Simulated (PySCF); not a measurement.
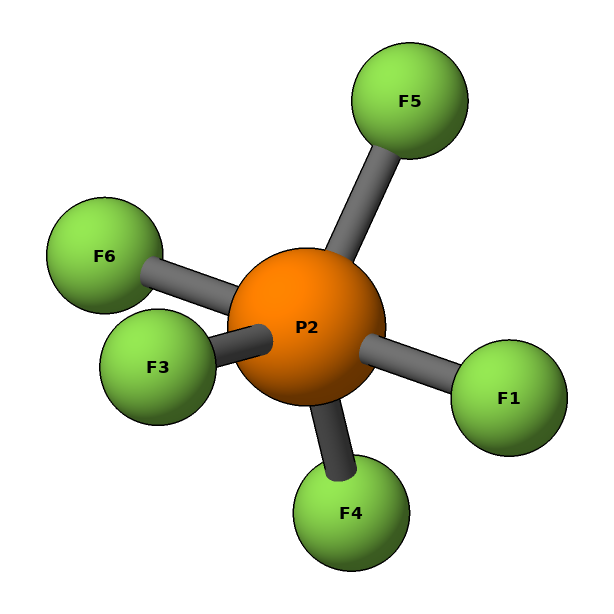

The computed structure is the end point of a PBE0-D3(BJ)/def2-SVP optimisation. No frequency run is at hand to confirm it as a minimum. Properties computed with GIAO BP86/pcSseg-2 NMR shielding, non-relativistic, gas phase (PySCF 2.14.0). Principal shieldings σ11 ≤ σ22 ≤ σ33, span Ω = σ33 − σ11, skew κ = 3(σiso − σ22)/Ω.

Give the shielding tensors of the P atoms.

```
atom    σ11    σ22    σ33   σiso      Ω      κ
  P2  257.4  377.2  379.0  337.9  121.6  −0.97
```

Shieldings and span in ppm.

Cost: the BP86/pcSseg-2 NMR shielding run behind this (6 atoms in its input) took 20 s of wall time on one thread of Arm Neoverse V1, with a peak memory of 1 GiB. The host was shared with other jobs, which can slow a run.
